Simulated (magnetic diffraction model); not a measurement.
# How large a moment the neutron lines of LaCe₄Ti₂Ru₁₀Si₈ show

A calculated neutron powder pattern of LaCe₄Ti₂Ru₁₀Si₈, tetragonal, space group I4/mmm (No. 139), with a = 4.228 Å and c = 49.250 Å, at a wavelength of 2.41 Å. The crystal is hypothetical, and its magnetic structure is assumed: sine-modulated order with propagation vector (0, 0, ⅓), moments of up to 1.4 μ_B on Ce along a. The right-hand plot follows the strongest magnetic line shown, 0 0 5/3 at 4.7°, as the moment is made smaller. The grey line is a parabola through the largest moment.

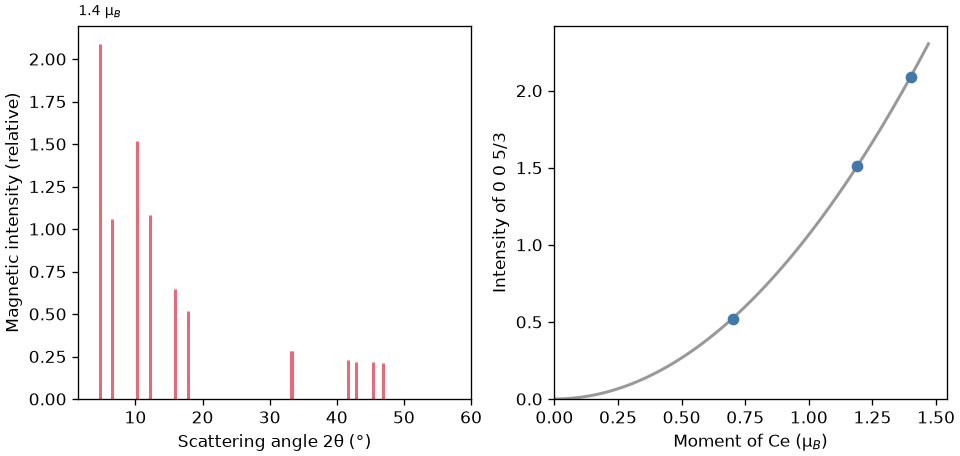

Magnetic intensity goes with the square of the moment: from 1.4 to 0.7 μ_B the moment falls to 50 % and the line to 25 %. Small moments are therefore hard to see with neutrons.
